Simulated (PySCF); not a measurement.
C3H10N2SSi

```xyz
17

C    -0.4266   -1.9351    0.1991
C    -0.2783   -0.5074   -0.3425
C    -1.6334    0.0315   -0.7036
N    -2.0865    1.0479   -0.1273
N     0.4143    0.3241    0.6146
Si    1.4062    1.6507    0.1663
S     2.7547    0.8662   -1.3247
H    -0.9045   -2.5757   -0.5376
H    -1.0271   -1.9296    1.1063
H     0.5547   -2.3384    0.4331
H     0.3237   -0.5429   -1.2595
H    -2.1555   -0.5493   -1.4769
H    -3.0130    1.3496   -0.4191
H    -0.1697    0.4718    1.4259
H     0.8497    2.8117   -0.5150
H     2.1697    1.9693    1.3641
H     3.2146   -0.1326   -0.5879
```

Geometry: GFN2-xTB.

These are results of PySCF, CAM-B3LYP/def2-SVPD, SCF density, gas phase, not measurements.

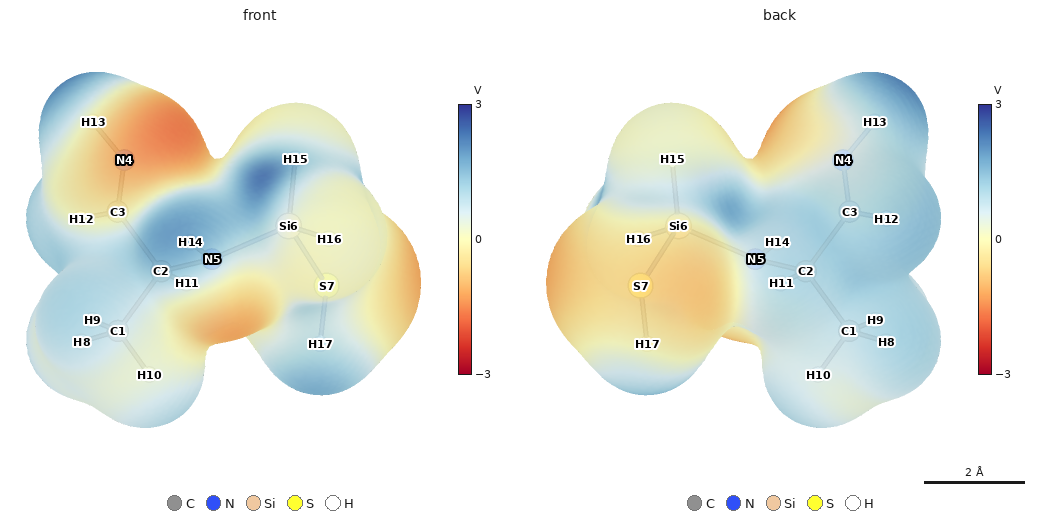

Figure 1. The electrostatic potential painted on the density surface at 0.004 e/bohr³, seen from the front and from behind; the colour scale runs from red (negative) to blue (positive).

Which sites attract a positive test charge, and which a negative one?

Answer. A positive charge is drawn to the negative regions and a negative charge to the positive ones. The most negative region (about −1.7 V) lies over N4, the most positive (about +2.1 V) over Si6 and H13. N4 is a likely acceptor of a hydrogen bond.

What dipole moment does the calculation give?

Answer. Its dipole moment is 2.87 D.

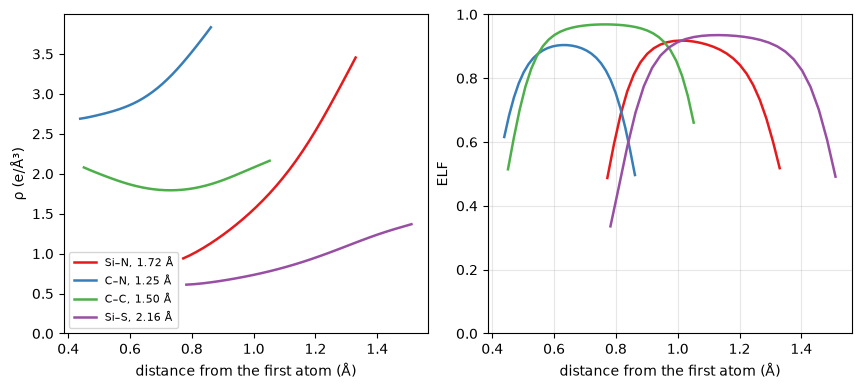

Figure 2. Total electron density and ELF along straight lines between neighbouring atoms. The curves leave out the atomic cores.

What can be read from the curves?

Answer. Si–N (1.72 Å): ρ at the midpoint is about 1.1 e/Å³; the ELF peaks at about 0.90 between the atoms (a polar covalent bond).
C–N (1.25 Å): the density is about 2.9 e/Å³ at the midpoint; the ELF peaks at about 0.90 between the atoms: a multiple bond.
C–C (1.50 Å): the density is about 1.8 e/Å³ at the midpoint; the ELF peaks at about 0.95 between the atoms, as expected for localised, covalent bonding.
Si–S (2.16 Å): ρ is about 0.81 e/Å³ halfway; the ELF peaks at about 0.95 between the atoms; a covalent bond.

Run time: the TDDFT CAM-B3LYP/def2-SVPD run behind this (17 atoms in its input) took 2 min of wall time on one thread of Arm Neoverse N1, with a peak memory of 1 GiB. The host was shared with other jobs, which can slow a run.
